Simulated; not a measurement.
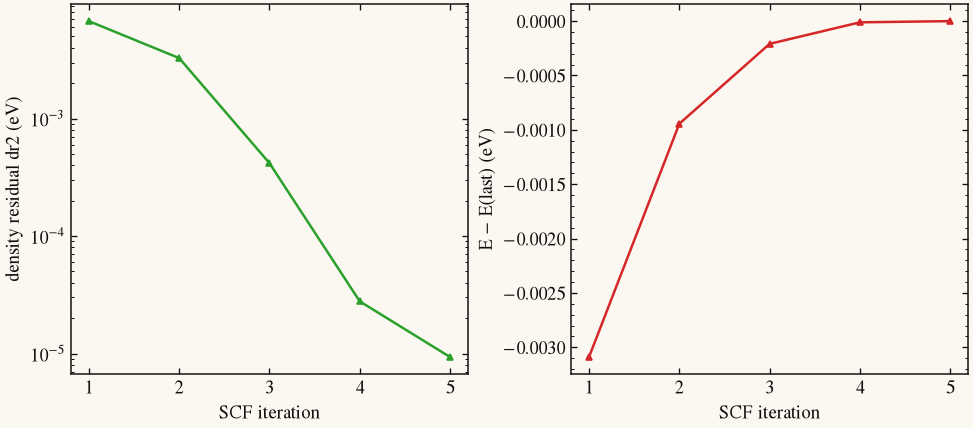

The plot shows the SCF iterations of a calculation: density residual dr2, Harris–Foulkes energy less its last value. The starting density is a sum of atomic densities corrected by a trained network.

LiSn₂ (3 atoms in the cell), run with an electronic-structure code.

```
crystal:
  lattice:
    - [5.2191955267, 0.0, 0.0]
    - [-2.6095977634, 4.5199559135, 0.0]
    - [0.0, 0.0, 3.146079]
  atoms:
    - { symbol: Li, position: [0.0, 0.0, 0.5] }
    - { symbol: Sn, position: [0.3333333333, 0.6666666667, 0.0] }
    - { symbol: Sn, position: [0.6666666667, 0.3333333333, 0.0] }
basis:
  ecutwfc: 420
kpoints:
  mp_grid: { grid: [12, 12, 14] }
hamiltonian:
  xc: pbe
scf:
  occupations: { method: gaussian, width: 0.1 }
  max_iter: 5
output:
  forces: true
  eigenvalues: true
  stress: true
relax:
  adjacent_minimum: "off"
  f_tol: 0.01
  max_steps: 80
  cell: { stress_tol: 0.05 }
```

Run as:
```bash
dft run input.yaml --threads 1 --pin off --max-ram 2560MiB --backend cpu --events-out ev --progress --plain --runs-dir out
```

> Did the calculation converge?

Not converged after 5 iterations. The residual is still falling at the last step (down to 9 × 10⁻⁶).

> What is the residual at the start and at the end?

It starts near 7 × 10⁻³ and ends near 9 × 10⁻⁶ eV.

> What lies behind the failure?

The input holds a fault, too few SCF iterations: scf.max_iter set to 5.

Time and hardware: the run behind this (3 atoms in its input) lasted 3.7 s of wall time on one thread of AMD EPYC 9R45 (Zen 5), with a peak memory of 0.48 GiB. The host was shared, and the program was a development build.
